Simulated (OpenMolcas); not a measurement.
**Run report: C₄H₁₂Ge, single-point calculation (part 1 of 3)**

C₄H₁₂Ge, SMILES [CH3][Ge]([CH3])([CH3])[CH3], computed with HF/ANO-RCC-MB, RHF, DKH2 (OpenMolcas 26.06).

The geometry comes from this level: PBE0-D4/def2-TZVP.

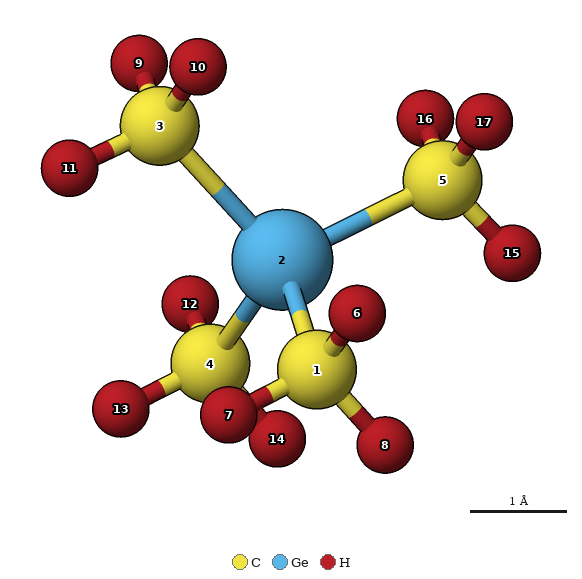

Figure 1. The structure as given in the input (ball-and-stick view, seen at an oblique angle; atoms are numbered from 1 in the order of the input). Sticks mark near contacts. Bond lengths as drawn: C–Ge 1.96 Å and C–H 1.09 Å.

### The input
```
&GATEWAY
  Coord
  struct.xyz
  Basis
  ANO-RCC-MB
  Group
  NoSym

&SEWARD

&SCF
  PrOrbitals
  0

&LOCALISATION
  Occupied
  Freeze
  Pipek-Mezey

&LOCALISATION
  FileOrb
  $Project.LocOrb
  Virtual
  Pipek-Mezey
```

### File struct.xyz
```
17

C     -0.367480     0.718160    -1.784830
Ge    -0.000050     0.000060     0.000040
C      1.899890     0.229070     0.417460
C     -0.452680    -1.905120     0.043200
C     -1.079730     0.957890     1.324170
H     -0.121990     1.781080    -1.830470
H      0.225690     0.197440    -2.539250
H     -1.422960     0.599720    -2.037950
H      2.126410    -0.165000     1.410210
H      2.173880     1.285800     0.398230
H      2.520450    -0.298470    -0.309700
H     -0.254160    -2.325970     1.030950
H      0.138530    -2.458280    -0.689380
H     -1.509500    -2.055290    -0.186490
H     -2.144060     0.843090     1.109260
H     -0.889920     0.572200     2.327840
H     -0.842310     2.023590     1.316720
```

Machine: 1 thread of Arm Neoverse V2, 24 GiB of memory available, shared host.

Run as:
```bash
export MOLCAS_MEM=1860
pymolcas step1.inp > step1.log
```

### What the program printed
```
--- Start Module: gateway ---

                                              &GATEWAY

                       available to each process: 1.9 GB of memory, 1 thread

++    Symmetry information:
      ---------------------

                    Character Table for C1

                             E
                    a        1  x, y, xy, Rz, z, xz, Ry, yz, Rx, I
--

++    Basis set information:
      ----------------------

      Basis set label: C.ANO-RCC...2S1P.

      Electronic valence basis set:
      ------------------
      Associated Effective Charge   6.000000 au
      Associated Actual Charge      6.000000 au
      Nuclear Model: Point charge

      Shell  nPrim  nBasis  Cartesian Spherical Contaminant
         s      14       2        X
         p       9       1        X

      Basis set label: GE.ANO-RCC...4S3P1D.

      Electronic valence basis set:
      ------------------
      Associated Effective Charge  32.000000 au
      Associated Actual Charge     32.000000 au
      Nuclear Model: Point charge

      Shell  nPrim  nBasis  Cartesian Spherical Contaminant
         s      20       4        X
         p      17       3        X
         d      11       1                 X

      Basis set label: C.ANO-RCC...2S1P.

      Electronic valence basis set:
      ------------------
      Associated Effective Charge   6.000000 au
      Associated Actual Charge      6.000000 au
      Nuclear Model: Point charge

      Shell  nPrim  nBasis  Cartesian Spherical Contaminant
         s      14       2        X
         p       9       1        X

      Basis set label: H.ANO-RCC...1S.

      Electronic valence basis set:
      ------------------
      Associated Effective Charge   1.000000 au
      Associated Actual Charge      1.000000 au
      Nuclear Model: Point charge

      Shell  nPrim  nBasis  Cartesian Spherical Contaminant
         s       8       1        X
--

++    Molecular structure info:
      -------------------------

                    ************************************************
                    **** Cartesian Coordinates / bohr, angstrom ****
                    ************************************************

     Center  Label                x              y              z                     x              y              z
        1      C1              -0.694437       1.357126      -3.372840             -0.367480       0.718160      -1.784830
        2      GE2             -0.000094       0.000113       0.000076             -0.000050       0.000060       0.000040
        3      C3               3.590272       0.432880       0.788885              1.899890       0.229070       0.417460
        4      C4              -0.855441      -3.600155       0.081636             -0.452680      -1.905120       0.043200
        5      C5              -2.040394       1.810150       2.502319             -1.079730       0.957890       1.324170
        6      H6              -0.230528       3.365753      -3.459087             -0.121990       1.781080      -1.830470
        7      H7               0.426492       0.373108      -4.798487              0.225690       0.197440      -2.539250
        8      H8              -2.689005       1.133307      -3.851167             -1.422960       0.599720      -2.037950
        9      H9               4.018333      -0.311805       2.664911              2.126410      -0.165000       1.410210
       10      H10              4.108038       2.429810       0.752546              2.173880       1.285800       0.398230
       11      H11              4.762960      -0.564027      -0.585248              2.520450      -0.298470      -0.309700
       12      H12             -0.480293      -4.395446       1.948213             -0.254160      -2.325970       1.030950
       13      H13              0.261784      -4.645476      -1.302739              0.138530      -2.458280      -0.689380
       14      H14             -2.852542      -3.883935      -0.352415             -1.509500      -2.055290      -0.186490
       15      H15             -4.051686       1.593209       2.096198             -2.144060       0.843090       1.109260
       16      H16             -1.681705       1.081301       4.398980             -0.889920       0.572200       2.327840
       17      H17             -1.591735       3.824031       2.488240             -0.842310       2.023590       1.316720

                    *************************************************
                    **** InterNuclear Distances / bohr, angstrom ****
                    *************************************************

     Atom centers         bohr        angstrom
    8 H8        1 C1      2.063282        1.091842
   10 H10       3 C3
   16 H16       5 C5
   17 H17       5 C5
    6 H6        1 C1      2.063307        1.091855
    7 H7        1 C1
    9 H9        3 C3
   11 H11       3 C3
   12 H12       4 C4
   15 H15       5 C5
   13 H13       4 C4      2.063333        1.091869
   14 H14       4 C4
    7 H7        6 H6      3.343888        1.769509
    8 H8        6 H6
    8 H8        7 H7
   10 H10       9 H9
   11 H11       9 H9
   11 H11      10 H10
   16 H16      15 H15
   17 H17      15 H15
   17 H17      16 H16
   13 H13      12 H12     3.343933        1.769533
   14 H14      12 H12     3.343962        1.769549
   14 H14      13 H13
    2 GE2       1 C1      3.701372        1.958682
    3 C3        2 GE2
    4 C4        2 GE2
    5 C5        2 GE2     3.701388        1.958690
    6 H6        2 GE2     4.831810        2.556884
    8 H8        2 GE2
    9 H9        2 GE2
   10 H10       2 GE2
   14 H14       2 GE2     4.831825        2.556892
   17 H17       2 GE2
   12 H12       2 GE2     4.831850        2.556905
   15 H15       2 GE2     4.831881        2.556921
   16 H16       2 GE2
    7 H7        2 GE2     4.831905        2.556934
   13 H13       2 GE2     4.831915        2.556940
   11 H11       2 GE2     4.831930        2.556947
--

            Nuclear Potential Energy            399.99489839 au

--- Stop Module: gateway /rc=_RC_ALL_IS_WELL_ ---

--- Start Module: seward ---

                                              &SEWARD

                       available to each process: 1.9 GB of memory, 1 thread

               SEWARD will generate:
                  Multipole Moment integrals up to order  2
                  Kinetic Energy integrals
                  Nuclear Attraction integrals (point charge)
                  One-Electron Hamiltonian integrals
                  Velocity integrals
                  Relativistic Douglas-Kroll-Hess integrals:
                    - Parametrization         : EXP
                    - DKH order of Hamiltonian: 2
                    - DKH order of Properties : 0
                         - multipole moment operators
                         - electric potential operators
                         - contact operators
                  Orbital angular momentum around ( -0.0001   0.0001   0.0000 )
                  Velocity quadrupole around ( -0.0001   0.0001   0.0000 )
                  Atomic mean-field integrals
                  Two-Electron Repulsion integrals

                   Integrals are discarded if absolute value <: 1.00E-14
                   Integral cutoff threshold is set to       <: 1.00E-16

            Nuclear Potential Energy            399.99489839 au

      Basis set specifications :
      Symmetry species         a
      Basis functions           50

--- Stop Module: seward /rc=_RC_ALL_IS_WELL_ ---
--- Module seward spent 9 seconds ---

--- Start Module: scf ---

                                                &SCF

                       available to each process: 1.9 GB of memory, 1 thread

++    Input section:
      --------------

      Header of the integral files:

      Cartesian coordinates in angstrom:
      -----------------------------------------------------
      No.  Label        X            Y            Z
      -----------------------------------------------------
       1   C1        -0.36748000   0.71816000  -1.78483000
       2   GE2       -0.00005000   0.00006000   0.00004000
       3   C3         1.89989000   0.22907000   0.41746000
       4   C4        -0.45268000  -1.90512000   0.04320000
       5   C5        -1.07973000   0.95789000   1.32417000
       6   H6        -0.12199000   1.78108000  -1.83047000
       7   H7         0.22569000   0.19744000  -2.53925000
       8   H8        -1.42296000   0.59972000  -2.03795000
       9   H9         2.12641000  -0.16500000   1.41021000
      10   H10        2.17388000   1.28580000   0.39823000
      11   H11        2.52045000  -0.29847000  -0.30970000
      12   H12       -0.25416000  -2.32597000   1.03095000
      13   H13        0.13853000  -2.45828000  -0.68938000
      14   H14       -1.50950000  -2.05529000  -0.18649000
      15   H15       -2.14406000   0.84309000   1.10926000
      16   H16       -0.88992000   0.57220000   2.32784000
      17   H17       -0.84231000   2.02359000   1.31672000
      -----------------------------------------------------
      Nuclear repulsion energy =  399.99489839
--

++    Orbital specifications:
      -----------------------

      Symmetry species               1
                                     a
      Frozen orbitals                0
      Occupied orbitals             34
      Secondary orbitals            16
      Deleted orbitals               0
      Total number of orbitals      50
      Number of basis functions     50
--

      Molecular charge                           0.000

++    Optimization specifications:
      ----------------------------

      SCF Algorithm: Conventional
      Minimized density differences are used
      Number of density matrices in core                 5
      Maximum number of NDDO SCF iterations            400
      Maximum number of HF SCF iterations              400
      Threshold for SCF energy change             1.00E-09
      Threshold for density matrix                1.00E-04
      Threshold for Fock matrix                   1.50E-04
      Threshold for linear dependence             1.00E-09
      Threshold at which DIIS is turned on        1.50E-01
      Maximum depth in the DIIS procedure                5
      Maximum depth in the BFGS Hessian update          30
      Threshold at which QNR/C2DIIS is turned on  7.50E-02
      Threshold for Norm(delta) (QNR/C2DIIS)      1.00E-03
      All orbitals punched on: SCFORB
--

      Input vectors read from INPORB
      Orbital file label: *Guess orbitals

++ Convergence information
                                   SCF        iterations: Energy and convergence statistics

Iter     Tot. SCF        One-elec.       Two-elec.     Energy      Max Dij or  Max Fij      DNorm      TNorm      AccCon     Time
         Energy          Energy          Energy        Change      Delta Norm                                                in Sec.

 The total and one-electron energies are shifted by a value of      2000. a.u.

   1  -255.187428652 -1921.784114142  1266.601787103   0.00E+00    1.61E-01*   1.13E-01*    1.08E+01   2.85E+02   None         0.
   2  -255.342401166 -1927.016651771  1271.679352219  -1.55E-01*   5.40E-02*   2.20E-02*    1.26E+00   2.85E+02   EDIIS        0.
   3  -255.353188295 -1927.630915697  1272.282829016  -1.08E-02*   4.48E-03*   9.32E-03*    1.67E-01   2.85E+02   c2DIIS       0.
   4  -255.354126859 -1927.912872712  1272.563847467  -9.39E-04*   1.88E-03*   5.35E-04*    3.98E-02   2.85E+02   QNRc2DIIS    0.
   5  -255.354133080 -1927.886066486  1272.537035020  -6.22E-06*   3.36E-04    1.40E-04     2.63E-03   2.85E+02   QNRc2DIIS    0.
   6  -255.354133433 -1927.890489061  1272.541457242  -3.53E-07*   5.32E-05    1.75E-05     2.46E-04   2.85E+02   QNRc2DIIS    0.
   7  -255.354133437 -1927.890857511  1272.541825688  -4.15E-09*   3.52E-06    9.78E-07     4.77E-05   2.85E+02   QNRc2DIIS    0.
   8  -255.354133437 -1927.890902697  1272.541870874  -3.37E-11    2.68E-07    1.60E-07     5.80E-05   2.85E+02   QNRc2DIIS    0.

       Convergence after   8 Iterations
--

 *****************************************************************************************************************************
 *                                             SCF/KS-DFT Program, Final results                                             *
 *                                                       Final Results                                                       *
 *****************************************************************************************************************************

::    Total SCF energy                              -2255.3541334367
      One-electron energy                           -3927.8909026966
      Two-electron energy                            1272.5418708736
      Nuclear repulsion energy                        399.9948983862
      Kinetic energy (interpolated)                  2385.3588199790
      Virial theorem                                    0.9454988971
      Total spin, S(S+1)                                0.0000000000
      Total spin, S                                     0.0000000000
      Max non-diagonal density matrix element           0.0000002930
      Max non-diagonal Fock matrix element              0.0000000303

      No orbitals printed

++    Molecular charges:
      ------------------

      Mulliken charges per centre
      ---------------------------

                C1      GE2     C3      C4      C5      H6      H7      H8      H9      H10     H11     H12
      Total    6.6939 30.9612  6.6939  6.6939  6.6939  0.8553  0.8553  0.8553  0.8553  0.8553  0.8553  0.8553

      N-E     -0.6939  1.0388 -0.6939 -0.6939 -0.6939  0.1447  0.1447  0.1447  0.1447  0.1447  0.1447  0.1447

                H13     H14     H15     H16     H17
      Total    0.8553  0.8553  0.8553  0.8553  0.8553

      N-E      0.1447  0.1447  0.1447  0.1447  0.1447

      Total electronic charge=   68.000000

      Total            charge=   -0.000000
--

++    Static properties:
      ------------------

      LoProp Charges per center

                   C1       GE2      C3       C4       C5       H6       H7       H8       H9       H10
      Nuclear      6.0000  32.0000   6.0000   6.0000   6.0000   1.0000   1.0000   1.0000   1.0000   1.0000
      Electronic  -6.5090 -31.1964  -6.5090  -6.5090  -6.5090  -0.8973  -0.8973  -0.8973  -0.8973  -0.8973

      Total       -0.5090   0.8036  -0.5090  -0.5090  -0.5090   0.1027   0.1027   0.1027   0.1027   0.1027

                   H11      H12      H13      H14      H15      H16      H17
      Nuclear      1.0000   1.0000   1.0000   1.0000   1.0000   1.0000   1.0000
      Electronic  -0.8973  -0.8973  -0.8973  -0.8973  -0.8973  -0.8973  -0.8973

      Total        0.1027   0.1027   0.1027   0.1027   0.1027   0.1027   0.1027
--

++    Natural Bond Order analysis
      ---------------------------
      Based on LoProp computed density
      -------------------------------------------------------------------------------------
      Atom A       Atom B       Bond Order
      -------------------------------------------------------------------------------------
      NBO located      0.996 non-bonded electrons on atom C1
      NBO located      1.003 non-bonded electrons on atom GE2
      NBO located      0.999 non-bonded electrons on atom GE2
      NBO located      0.999 non-bonded electrons on atom GE2
      NBO located      0.998 non-bonded electrons on atom GE2
      NBO located      0.998 non-bonded electrons on atom GE2
      NBO located      0.998 non-bonded electrons on atom GE2
      NBO located      1.000 non-bonded electrons on atom GE2
      NBO located      1.000 non-bonded electrons on atom GE2
      NBO located      1.000 non-bonded electrons on atom GE2
      NBO located      1.000 non-bonded electrons on atom GE2
      NBO located      1.000 non-bonded electrons on atom GE2
      NBO located      1.000 non-bonded electrons on atom GE2
      NBO located      1.000 non-bonded electrons on atom GE2
      NBO located      1.000 non-bonded electrons on atom GE2
      NBO located      0.996 non-bonded electrons on atom C3
      NBO located      0.996 non-bonded electrons on atom C4
      NBO located      0.996 non-bonded electrons on atom C5
      The remaining   21.137 electrons are to be considered as diffuse
--

++    Molecular properties:
      ---------------------

      Charge (e):
                      =   -0.0000
      Dipole Moment (debye):
      Origin of the operator (angstrom)=   -0.0000    0.0000    0.0000
                   X= -2.9058E-04               Y=  3.3041E-04               Z=  2.5387E-04           Total=  5.0799E-04
      Quadrupole Moment (debye*angstrom):
      Origin of the operator (angstrom)=   -0.0000    0.0000    0.0000
                  XX= -5.2925E+01              XY= -1.7556E-04              XZ= -1.7701E-04              YY= -5.2925E+01
                  YZ=  2.1342E-04              ZZ= -5.2925E+01
      In traceless form (debye*angstrom)
                  XX= -6.0529E-05              XY= -2.6334E-04              XZ= -2.6552E-04              YY= -2.4366E-04
                  YZ=  3.2012E-04              ZZ=  3.0419E-04
--

--- Stop Module: scf /rc=_RC_ALL_IS_WELL_ ---

--- Start Module: localisation ---

                                           &LOCALISATION

                       available to each process: 1.9 GB of memory, 1 thread

 Header from vector file:

* SCF orbitals

 Pipek-Mezey localisation
 Convergence threshold:   1.0000E-06 (functional)
 Convergence threshold:   1.0000E-02 (gradient)
 Screening threshold  :   1.0000E-10 (orbital rotations)
 Frozen orbitals      :     18
 Orbitals to localise :     16

 CPU  time for localisation procedure:      0.00 seconds

++    Molecular orbitals:
      -------------------

      Title: Final localised MO's

      Molecular orbitals for symmetry species 1: a
```

Time and hardware: the OpenMolcas run behind this (17 atoms in its input) needed 11 s of wall time on one thread of Arm Neoverse V2. The machine was shared, so the time is rough.
